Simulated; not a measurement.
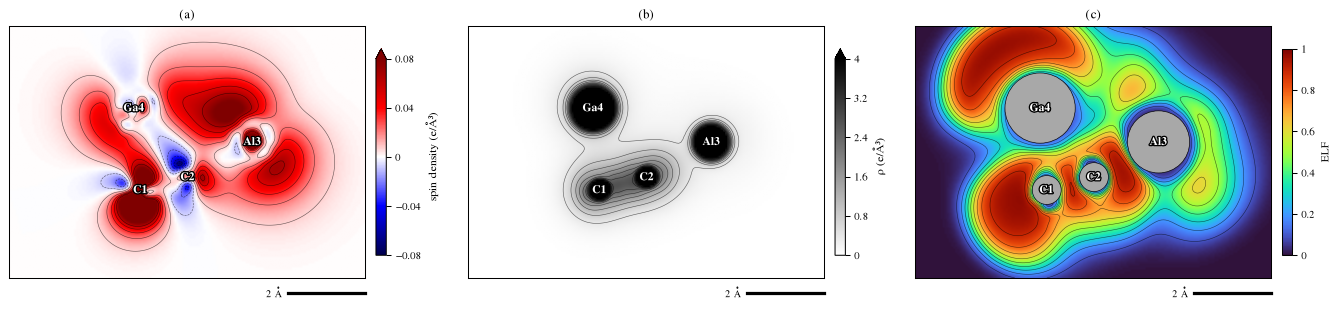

Figure. C2HAlGa (charge −1, triplet). (a) spin density; (b) total electron density; (c) ELF on the plane of atoms C2, C1 and Ga4. Grey discs cover the atomic cores in the ELF map.

Geometry: B3LYP-D3(BJ)/def2-SVPD.

Computed with an electronic-structure code, isolated molecule in a Gaussian basis; Kohn-Sham density functional theory, functional PBE0.

```json
{"atom": "C", "x (Å)": "-0.7833", "y (Å)": "0.3926", "z (Å)": "1.0041"}
{"atom": "C", "x (Å)": "-0.6692", "y (Å)": "1.5851", "z (Å)": "0.5627"}
{"atom": "Al", "x (Å)": "-0.1284", "y (Å)": "3.3919", "z (Å)": "0.1805"}
{"atom": "Ga", "x (Å)": "1.2351", "y (Å)": "0.8344", "z (Å)": "1.5774"}
{"atom": "H", "x (Å)": "0.5646", "y (Å)": "3.7324", "z (Å)": "-1.2424"}
```

### What does the map show?

The section cuts through C, Al and Ga sites.
C–C (1.28 Å): ρ is about 2.7 e/Å³ halfway; the ELF peaks at about 0.90 between the atoms: a multiple bond.
C–Al (1.92 Å): ρ at the midpoint is about 0.68 e/Å³; the ELF peaks at about 0.95 in the valence shell of C, 0.7 Å from its nucleus, and is about 0.80 at the midpoint.
C–Ga (2.14 Å): ρ is about 0.48 e/Å³ halfway; the ELF peaks at about 0.70 in the valence shell of C, 0.8 Å from its nucleus, and is about 0.35 at the midpoint.
C–Ga (2.28 Å): the density is about 0.41 e/Å³ at the midpoint; the ELF peaks at about 0.70 in the valence shell of C, 0.7 Å from its nucleus, and is about 0.35 at the midpoint.
The ELF also peaks beside C1, away from the bonds: non-bonding electrons, paired or unpaired.
The unpaired spin (2 electrons) lies mostly on Al3 (about 1.3), Ga4 (about 0.3), C1 (about 0.2), H5 (about 0.1) and C2 (about 0.1), in electrons by Hirshfeld's partition.

Cost: the run behind this (5 atoms in its input) took 17 s on 2 threads of Intel Xeon at 2.5 GHz (Skylake/Cascade Lake). Launch command: `dft run input.yaml --threads 2 --pin off --max-ram 4350MiB --events-out events.jsonl --progress --plain --runs-dir runs`. The host was shared, so the time is rough. The program was a development build.
